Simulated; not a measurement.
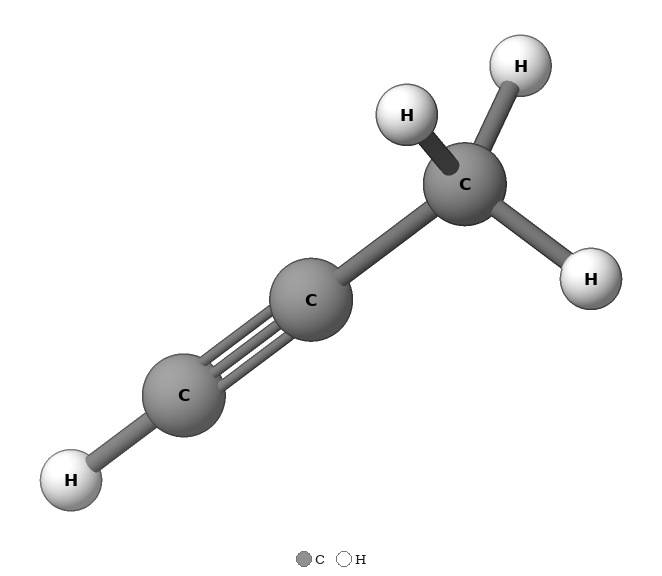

The structure as it stands in the input.

Input file:

```yaml
crystal:
  periodic: [false, false, false]
  atoms:
    - {symbol: C, position_ang: [-1.338730, -0.679538, -0.797920]}
    - {symbol: C, position_ang: [-0.387756, -0.206806, -0.239357]}
    - {symbol: C, position_ang: [0.760967, 0.364169, 0.435282]}
    - {symbol: H, position_ang: [-2.181948, -1.098679, -1.293233]}
    - {symbol: H, position_ang: [1.267987, 1.089453, -0.205408]}
    - {symbol: H, position_ang: [0.459403, 0.875738, 1.352314]}
    - {symbol: H, position_ang: [1.481278, -0.412537, 0.702622]}
basis:
  gaussian: {orbitals: "6-31G*"}
hamiltonian: {xc: {name: PBE}, dispersion: d3bj}
md: {timestep: 2 fs, n_steps: 20, ensemble: nvt_nose_hoover, temperature: 300, initial_velocities: maxwell_boltzmann, seed: 789}
```

Command:

```sh
dft run in.yaml --threads 2 --pin off --events-out ev --progress --plain --max-ram 4352MiB
```

What the program printed (its end):

```
mean field -3169.58231810 eV, -116.4800017700 hartree, gradient 2.2e-5 eV, S^2 0.000000; 0 other end points of the search recorded, 0 dependent functions left out
the calculation of the forces begins
reference -3169.58233700 eV, -116.4800024645 hartree; 11, 11 occupied and 42, 42 virtual orbitals, 669 factors
md step    19: t =    38.00 fs  T =   163.8 K  F+E_penalty+E_count = -3169.67273202 eV  E_kin = 0.105833 eV  conserved = -3169.57302196 eV  (29 SCF iters, 3 dispersion substeps)
these checks for a lower state are left out or cut short: starts, cluster_reference, orbital_swaps, neighbouring_geometries, increment
669 factors; their error is unknown
mean field -3169.61453949 eV, -116.4811858844 hartree, gradient 2.2e-5 eV, S^2 0.000000; 0 other end points of the search recorded, 0 dependent functions left out
the calculation of the forces begins
reference -3169.61455839 eV, -116.4811865788 hartree; 11, 11 occupied and 42, 42 virtual orbitals, 669 factors
669 factors; their error is unknown
mean field -3169.61453949 eV, -116.4811858844 hartree, gradient 2.3e-5 eV, S^2 0.000000; 1 other end points of the search recorded, 0 dependent functions left out
the calculation of the forces begins
reference -3169.61455839 eV, -116.4811865788 hartree; 11, 11 occupied and 42, 42 virtual orbitals, 669 factors
md step    20: t =    40.00 fs  T =   195.5 K  F+E_penalty+E_count = -3169.70467510 eV  E_kin = 0.126320 eV  conserved = -3169.58530523 eV  (25 SCF iters, 3 dispersion substeps)
Total energy: -3169.70469399 eV, -116.4844990013 hartree
Atom 0 at    -1.382655    -0.693680    -0.782426 Å, force     0.812665     0.269610     0.229598 eV/Å
Atom 1 at    -0.354931    -0.187017    -0.312147 Å, force    -1.156774    -0.804806     0.274535 eV/Å
Atom 2 at     0.771016     0.363402     0.480218 Å, force     0.450443    -0.346578    -1.522760 eV/Å
Atom 3 at    -2.252472    -1.192829    -1.235652 Å, force     0.762363     0.511247     0.291853 eV/Å
Atom 4 at     1.308246     1.100825    -0.153264 Å, force    -0.027088     0.054553     0.173174 eV/Å
Atom 5 at     0.428306     0.893851     1.366424 Å, force    -0.137215     0.014546     0.476000 eV/Å
Atom 6 at     1.555168    -0.406022     0.726066 Å, force    -0.704395     0.301429     0.077600 eV/Å
Dipole moment:     0.115252     0.048141     0.085312 e Å
```

The calculation finished and met its thresholds.
